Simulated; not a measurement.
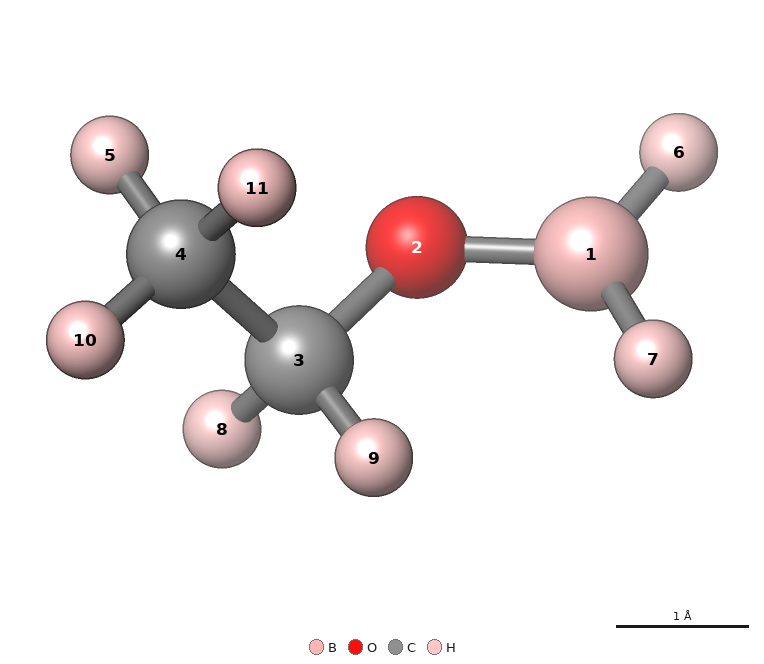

Orthographic view. Atoms fade into the background with distance from the viewer. Computed geometry: PBE0-D4/def2-TZVP optimisation.

Give the geometry as a Z-matrix, atoms in numerical order, with these reference atoms: 2 to 1; 3 to 2, 1; 4 to 3, 2, 1; 5 to 4, 3, 2; 6 to 1, 2, 3; 7 to 1, 6, 2; 8 to 3, 2, 1; 9 to 3, 8, 2; 10 to 4, 5, 3; 11 to 4, 5, 10.

```
B  
O    1   1.338
C    2   1.421   1   122.3
C    3   1.508   2   110.2   1   115.5
H    4   1.092   3   110.7   2    56.9
H    1   1.197   2   117.0   3  -179.4
H    1   1.204   6   122.7   2   180.0
H    3   1.094   2   107.0   1  -124.2
H    3   1.096   8   108.2   2  -118.0
H    4   1.092   5   108.4   3  -120.9
H    4   1.092   5   108.4  10  -117.4
```

The PBE0-D4/def2-TZVP run behind this (11 atoms in its input) took 63 s of wall time on 4 threads (processor not recorded). The program was a development build.
